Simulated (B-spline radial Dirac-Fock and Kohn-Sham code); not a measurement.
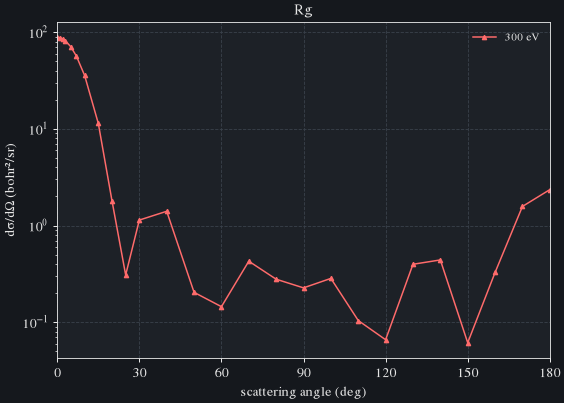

**Figure.** Differential cross section for elastic electron scattering against angle at 300 eV, computed at the marked angles. It refers to the roentgenium atom. Computed with a B-spline radial code: Dirac partial waves in the static Dirac–Fock field with Furness–McCarthy exchange, no polarisation or absorption.

At 300 eV the cross section is 88.7 bohr²/sr at 0°, 0.23 at 90° and 2.4 at 180°, with minima near 25°, 60°, 90°, 120° and 150°; the integral is 13.6 bohr².
